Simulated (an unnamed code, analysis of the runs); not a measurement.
# Scatterers in a linear C chain, part 3 of 5

Which defect blocks the current most, and in which spin?

unnamed code; DFT RPBE, plane waves, PAW; relaxation of a chain's period (the session's first sound run).

So far. Step 3 (The wire at its relaxed period): At the computed energy nearest the Fermi level there are 2 channels a spin, and the thermal average gives 2.00 G₀. Step 4 (Relaxation of the scattering region, defect one C …): The largest force component on a free atom ends at 0.030 eV/Å, under the limit of 0.03. Al ends nearest to C at 1.76 Å and C at 1.76 Å.

## 5. Transmission between the leads, defect one C replaced by Al

This step: DFT RPBE, plane waves, PAW; transmission of a junction in a chain (unnamed code).

The cell is now read as a scatterer between two semi-infinite leads, named by two sites one period apart. The scattering states in its self-consistent potential are matched to the leads' states at each energy. One point across is taken, as for a wire in vacuum.

input.yaml reads:

```yaml
crystal:
  lattice:
    - [7.5, 0.0, 0.0]
    - [0.0, 7.5, 0.0]
    - [0.0, 0.0, 21.3976434934]
  atoms:
    - { symbol: C, position: [0.5, 0.5, 0.0] }
    - { symbol: C, position: [0.5, 0.5, 0.060134085] }
    - { symbol: C, position: [0.5, 0.5, 0.120268171] }
    - { symbol: C, position: [0.5, 0.5, 0.180402256] }
    - { symbol: C, position: [0.5, 0.5, 0.2401784169] }
    - { symbol: C, position: [0.5, 0.5, 0.2988767178] }
    - { symbol: C, position: [0.5, 0.5, 0.3592820437] }
    - { symbol: C, position: [0.5, 0.5, 0.4177891303] }
    - { symbol: Al, position: [0.5, 0.5, 0.5] }
    - { symbol: C, position: [0.5, 0.5, 0.5822108697] }
    - { symbol: C, position: [0.5, 0.5, 0.6407179563] }
    - { symbol: C, position: [0.5, 0.5, 0.7011232822] }
    - { symbol: C, position: [0.5, 0.5, 0.7598215831] }
    - { symbol: C, position: [0.5, 0.5, 0.819597744] }
    - { symbol: C, position: [0.5, 0.5, 0.879731829] }
    - { symbol: C, position: [0.5, 0.5, 0.939865915] }
kpoints:
  mp_grid: { grid: [1, 1, 6] }
scf:
  occupations: { method: fermi_dirac, width: 0.05 }
hamiltonian:
  xc: rpbe
output:
  transmission:
    e_range: [-2, 2]
    de: 0.035
    kmesh: [1, 1]
    reduced_basis: true
    leads: [[15, 0]]
  dos: { projected: true, e_range: [-4, 3] }
  write_potential: true
  write_density: true
  volumetric_format: npy
  elf: true
```

Run with:

```console
$ dft run input.yaml --threads 4 --pin off --max-ram 8192MiB --backend cpu --events-out ev --progress --plain --runs-dir out
```

Numbers of over 12 decimals in the logs are rounded to 6 here.

Output:

```text
[...]
Crystal: 16 atoms, lattice volume = 1203.617 Å³
Basis set: ecut = 420 eV, 23543 PW (Γ)
Bands: 48, of which v1, the nominal top of the filled ones, is band 32 counted from 1 (31 counted from 0)
Symmetry: 16 space group operations
[...]
k-points: 4 of 6
[...]
SCF iter   1: F=—  HF=-4308.503978 eV  |F-HF|=—  |Δ(HF+E_count)|=         —  Δρ=4.11e-3  dr2=4.16e-1  ethr=1.77e-3  ⟨swp⟩=12.8  Hψ=1373  notcnv=0  defer=14
[...]
SCF iter  12: F=-4308.443011 eV  HF=-4308.443011 eV  |F-HF|=1.73e-9  |Δ(HF+E_count)|=   2.48e-8  Δρ=5.05e-7  dr2=3.56e-9  ethr=1.59e-10  ⟨swp⟩=20.5  Hψ=1050  notcnv=0
SCF 1 converged in 12 iterations: F = -4308.443011 eV  dr2 = 3.56e-9
[...]
transmission: 27 of 162 steps passed
transmission: 54 of 162 steps passed
[...]
transmission: 162 of 162 steps passed
WARN: The output density's exchange-correlation potential varies sharply where the density is thin. Do not read a vacuum level from v_tot or v_xc, or from such a field of the output density. On a cell that repeats whose density bears no net charge and no dipole along the vacuum's axis use v_es (v_loc + v_h of the components); under efield.dipole_correction with no amplitude use v_es + v_field, which holds any externa [...]
SCF converged after 12 iterations
Free energy (F): -4308.443011 eV
[...]
Internal energy: -4308.378389 eV  (E = F + TS)
E sigma→0 (E₀):  -4308.410700 eV
Entropy (-TS):   -0.064622 eV (-4.039 meV/atom)
Fermi energy:    -3.528079 eV
[...]
--- Band table (eV) ---
  k-point 0: bands = [... 28 lower, -4.9340, -4.9340, -3.4571, -3.4571, -2.7424, -2.7424, -1.1307, -0.6662, ... 12 higher]
  k-point 1: bands = [... 28 lower, -4.8851, -4.8851, -3.5633, -3.5633, -2.6024, -2.6024, -1.1307, -1.0094, ... 12 higher]
  k-point 2: bands = [... 28 lower, -4.7839, -4.7839, -3.7372, -3.7372, -2.3218, -2.3218, -1.3979, -1.3979, ... 12 higher]
  k-point 3: bands = [... 28 lower, -4.7289, -4.7289, -3.8183, -3.8183, -2.1248, -2.1248, -1.6254, -1.6254, ... 12 higher]
--- Transmission ---
  basis      : 497 plane waves across, 27 finite elements along
  points     : 1, standing for a mesh of 1 x 1
[...]
crystal 0  : C1, at the sites [15, 0], period 1.2867 Å, over 11.58 Å; its Hamiltonian steps by up to 12.1 meV
[...]
filled         : 124.6 meV under the level at which it is neutral
    channels       : 2.000000e0 a spin
[...]
junction   : crystal 0 to crystal 0, 0.11 to 20.22 Å
    transmission   : 4.676932e-1 a spin
    error estimate : 1.133333e-4 a spin from the reduction of the transverse basis, at the most 1.484562e-4 at 1.955000 eV
    conductance    : 6.4760e13 S/m² at 300 K (6.4799e13 on every other energy)
    error estimate : 0.1 % from the energy spacing and 0.0 % from band edges of the leads and from resonances (wavevectors taken as independent; lower de), 0.0 % from the reduction of the transverse basis, 2.2 % from the steps of its leads' Hamiltonians or their offsets (lay more layers), 11.8 % from the distance to neutral
    resistance     : 1.1812e-2 Ω µm² beyond half of each lead's own
```

The job ended after 18 s (4 threads of Arm Neoverse V1, shared host; peak memory 1.6 GiB; 67 s of CPU time).

This step gave:

- energy at zero smearing: -4308.4107 eV
- transmission at the energy nearest the Fermi level, one spin: 0.4677
- step of the lead's Hamiltonian: 12.1 meV
- conductance of the junction: 0.4701 G₀

Table of transmission, one spin by energy, zero at the Fermi level:

```
energy (eV)  transmission, one spin
     -2.000                   0.110
     -1.790                   0.120
     -1.615                   0.130
     -1.405                   0.145
     -1.195                   0.165
     -0.985                   0.192
     -0.810                   0.221
     -0.600                   0.267
     -0.390                   0.325
     -0.215                   0.384
     -0.005                   0.468
      0.205                   0.563
      0.415                   0.668
      0.590                   0.758
      0.800                   0.868
      1.010                   0.978
      1.185                    1.07
      1.395                    1.18
      1.605                    1.29
      1.815                    1.40
```

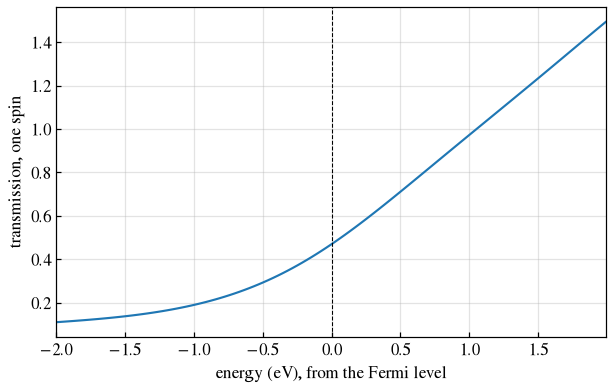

Transmission, one spin against energy.

The open channels of the lead, one spin stays at 2 for energy from -2 to 1.99 eV.

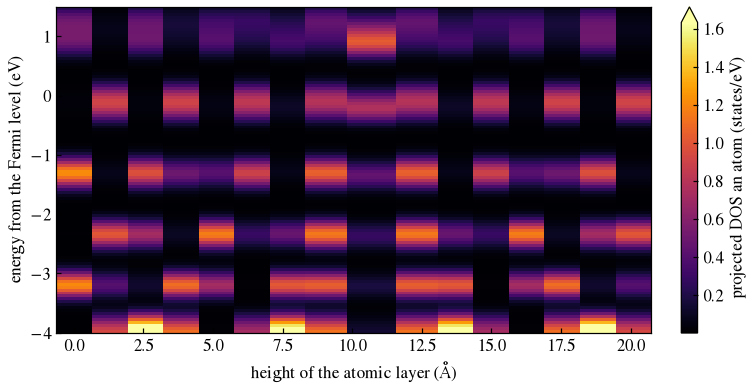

Projected DOS an atom over height of the atomic layer and energy from the Fermi level. Layers: C C C C C C C C Al C C C C C C C (hydrogen named only where alone); broadened by a Gaussian of 0.15 eV, since few k-points sample the long cell.

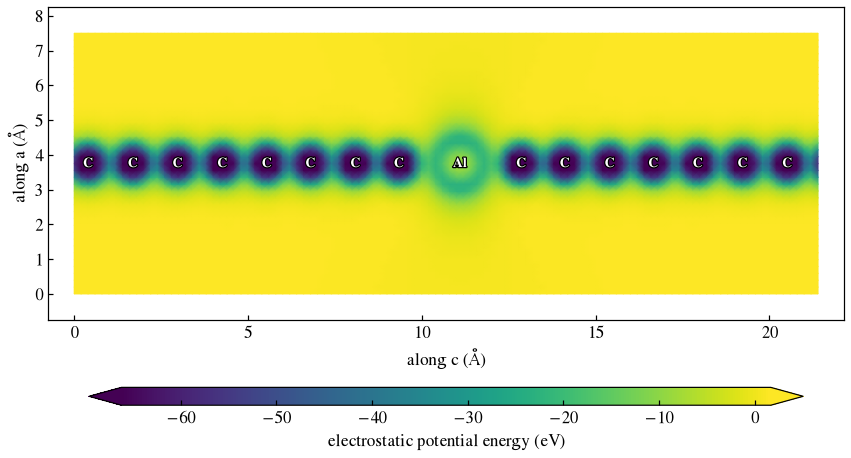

Electrostatic potential energy in the ca plane at fractional y = 0.500, with atoms of C and Al within 0.2 Å of it. With pseudopotentials it is smooth inside the atoms' cores, unlike the true potential.

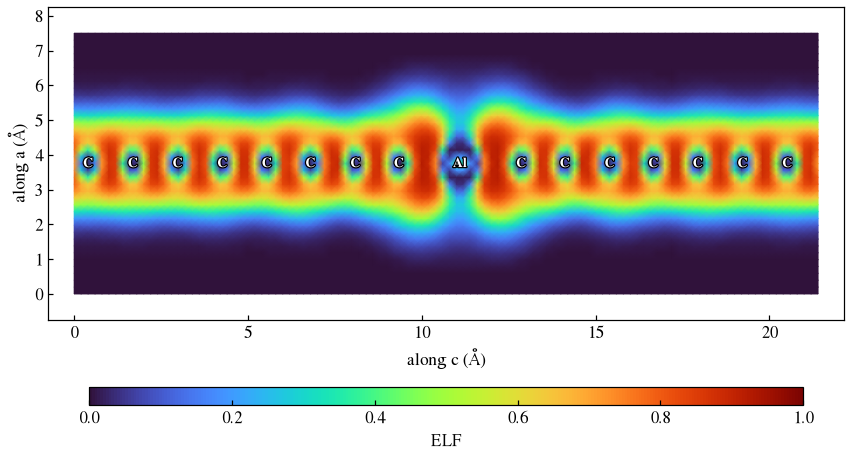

ELF in the ca plane at fractional y = 0.500, with atoms of C and Al within 0.2 Å of it. It is the smooth field of the valence electrons, not physical close to the nuclei.

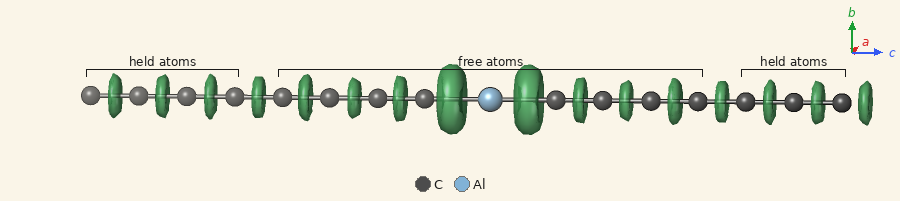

Surface of ELF = 0.84.

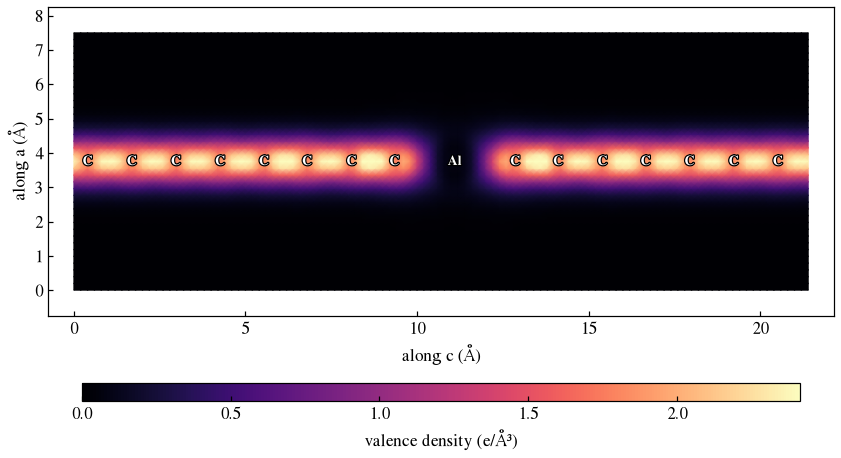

Valence density in the ca plane at fractional y = 0.500, with atoms of C and Al within 0.2 Å of it. It is the smooth field of the valence electrons, not physical close to the nuclei.

By hand: the program gives 6.4760 × 10^13 S/m² over the cell's cross-section of 56.25 Å² = 5.625 × 10^-19 m², so one cell conducts 3.643 × 10^-5 S. Divided by G0 = 2e²/h = 7.748 × 10^-5 S this is 0.470 G0, a resistance of 27.5 kΩ.

The conductance is 0.470 G₀, with 2 channels a spin open in the lead. The lead's Hamiltonian steps by 12.1 meV, which the program lets pass, though it counts in the error estimate. The largest term of the program's error estimate is 12 %.

## 6. Landauer integrals

This step: Landauer integrals over the computed T(E), interpolated linearly between its energies (analysis of the runs above).

Conductance and thermopower are moments of T(E) over the thermal window; sliding the window along E stands for a gate that leaves T(E) rigid.

Numbers from this step:

```
conductance at 300 K, interpolated from T(E) : 0.4702 G₀
thermopower at 300 K                         : -6.699 μV/K
Lorenz number over L0                        : 0.9996
```

T(E) held rigid; rough near sharp steps of T(E). Table of conductance at 300 K by shift of the leads' level:

```
shift of the leads' level (eV)  conductance at 300 K (G₀)
                         -1.50                      0.138
                         -1.25                      0.159
                         -1.00                      0.190
                         -0.75                      0.234
                         -0.50                      0.293
                         -0.25                      0.372
                          0.00                      0.470
                          0.25                      0.585
                          0.50                      0.711
                          0.75                      0.842
                          1.00                      0.973
                          1.25                       1.10
                          1.50                       1.23
```

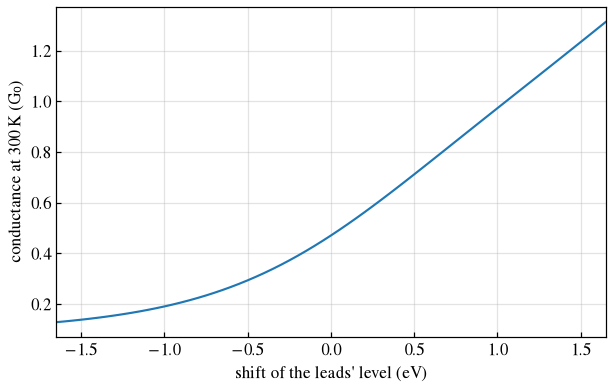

Conductance at 300 K, plotted against shift of the leads' level.

T(E) held rigid; rough near sharp steps of T(E). Thermopower at 300 K against shift of the leads' level:

```
shift of the leads' level (eV)  thermopower at 300 K (μV/K)
                         -1.50                        -3.84
                         -1.25                        -4.71
                         -1.00                        -5.62
                         -0.75                        -6.39
                         -0.50                        -6.88
                         -0.25                        -6.99
                          0.00                        -6.70
                          0.25                        -6.09
                          0.50                        -5.32
                          0.75                        -4.56
                          1.00                        -3.93
                          1.25                        -3.46
                          1.50                        -3.13
```

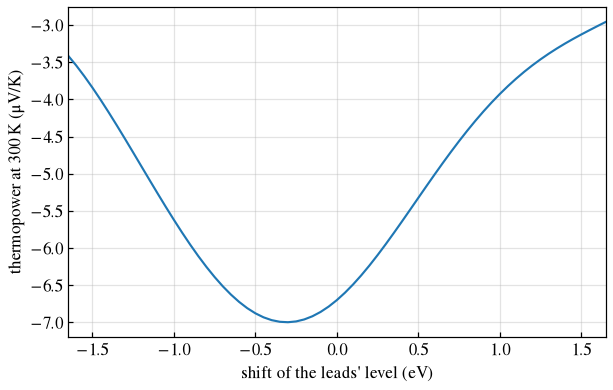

Thermopower at 300 K against shift of the leads' level.

The two levels move by half the bias each and T(E) is held rigid. Table of current from the zero-bias T(E) by bias:

```
bias (V)  current from the zero-bias T(E) (μA)
   0.000                                     0
   0.100                                  3.64
   0.200                                  7.29
   0.300                                  11.0
   0.400                                  14.6
   0.500                                  18.3
   0.600                                  22.0
   0.700                                  25.8
   0.800                                  29.6
   0.900                                  33.4
   1.000                                  37.3
   1.100                                  41.2
   1.200                                  45.2
   1.300                                  49.2
   1.400                                  53.3
   1.500                                  57.4
   1.600                                  61.6
   1.700                                  65.9
   1.800                                  70.2
   1.900                                  74.6
   2.000                                  79.1
```

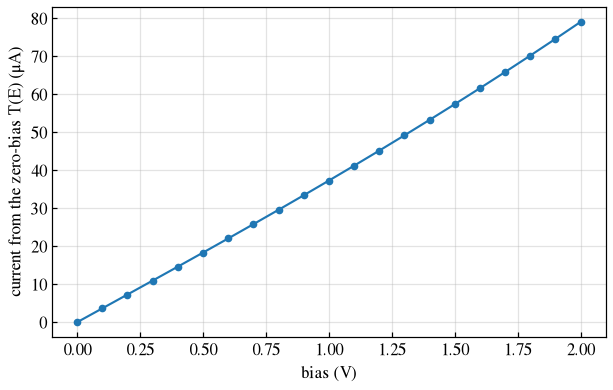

Current from the zero-bias T(E) against bias.

By hand, Mott's formula: S = −(π²k²T/3e) d ln T/dE, and π²k²T/3e = 7.33 μV/K × eV at 300 K. The computed T is 0.438 at -0.075 eV and 0.498 at +0.065 eV, so d ln T/dE ≈ 0.917 per eV and S ≈ -6.72 μV/K, against -6.70 from the integrals.

The thermopower is -6.70 μV/K. The Lorenz ratio is 1.00, where the Wiedemann-Franz law gives 1. Moving the level by up to 0.1 eV either way gives -6.9 to -6.5 μV/K.

[end of part 3 of 5]

[Logs are printed without paths, hosts, clocks, repeated set-up lines and the standing remarks that a program may print on its own settings, such as how far it seeks lower states.]

[Hosts, paths, dates, database ids (printed as entryN), source tags and the programs' standing remarks are cut or masked in the printed files.]
